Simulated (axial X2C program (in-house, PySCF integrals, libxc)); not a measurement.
Run report: ZrS⁻, relativistic diatomic calculation

- system: ZrS⁻, single determinant with Ω = 5/2 (not the lowest found). The distance is the PBE0 minimum at charge −1.
- method: expectation values, HF and Kohn-Sham, two-component X2C with atomic mean-field Coulomb and Gaunt terms, Zr dyall-acv3z, S dyall-av3z (cores contracted) (axial X2C program (in-house, PySCF integrals, libxc))

## The input
```
{"zs": [40, 16], "q": -1, "bas": ["dyall-acv3z", "dyall-av3z"], "r0": 2.21, "levels": ["PBE0", "HF", "PBE", "BHandHLYP", "LDA"], "nst": 3}
```

The line is the task of a batch: nuclear charges, charge, bases, the levels to run, a first guess of the distance and further settings. This report covers the levels named above. The log is that of the reference distance.

Launched within a batch (the task file carries these settings):
```bash
python <driver script> task.json out
```

## Output
```
two-component X2C + atomic mean field  PBE0
basis functions 232  fitting functions 1077  grid points 5081
iter        total energy     max residual
   1      -3991.606681413     8.80e+00
   2      -3995.768404081     4.28e-02
   3      -3995.687954332     6.84e-02
   4      -3995.847193094     6.07e-03
   5      -3995.845374235     9.43e-03
   6      -3995.849308258     1.01e-03
   7      -3995.849390130     4.51e-04
   8      -3995.849416875     3.23e-04
   9      -3995.849437342     2.08e-04
  10      -3995.849447002     1.28e-04
  11      -3995.849452933     2.68e-05
  12      -3995.849453119     9.85e-06
  13      -3995.849453125     2.68e-06
  14      -3995.849453125     5.64e-07
converged
one-electron -5827.79906267  Coulomb 1822.63125001  exact exchange -34.54991251  xc functional -106.00541230  nuclear repulsion 151.53172930  atomic mean-field constant -1.65804496
```

## Expectation values by level of theory

```
                                             quantity    PBE0      HF     PBE  BHandHLYP     LDA
effective field for an electron dipole moment (GV/cm)   0.967    1.94   0.678      0.845   0.284
           field gradient at the first nucleus (a.u.)   −1.48   −1.95   −1.38      −1.50   −1.31
          field gradient at the second nucleus (a.u.)  −0.611  −0.810  −0.569     −0.621  −0.593
                           A∥/gI, first nucleus (MHz)     262     374     230        228     197
                          A∥/gI, second nucleus (MHz)   −2.85   −16.8   0.258      −6.66  −0.322
```

Each column comes from one determinant, in a basis with contracted cores. The levels disagree widely: the effective field runs from 0.284 to 1.94 GV/cm and A∥/gI at the second nucleus runs from −16.8 to 0.258 MHz. They may not all have settled in the same state, and these values aren't reliable properties of the molecule.

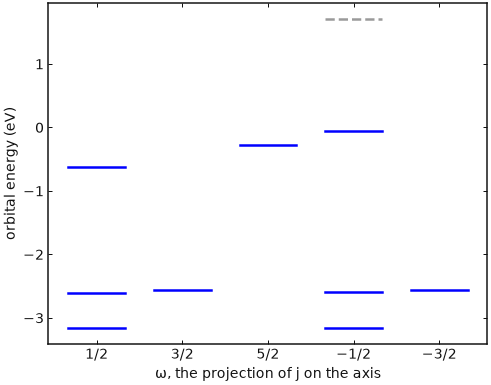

Figure 1. Orbital energies (PBE0) near the frontier at 2.23 Å, filled (solid) and empty (dashed). The highest filled spinor (−1/2; 62 % Zr s, 21 % Zr p) lies at −0.06 eV, the lowest empty one (−1/2; 91 % Zr p, 6 % Zr s) at 1.71 eV.

## Summary

```tsv
quantity	value
outcome	converged; the levels of theory disagree widely
hardware	1 thread of Arm Neoverse V2, 24 GiB of memory available, shared host
wall time	4.7 s
peak memory	0.43 GiB
```
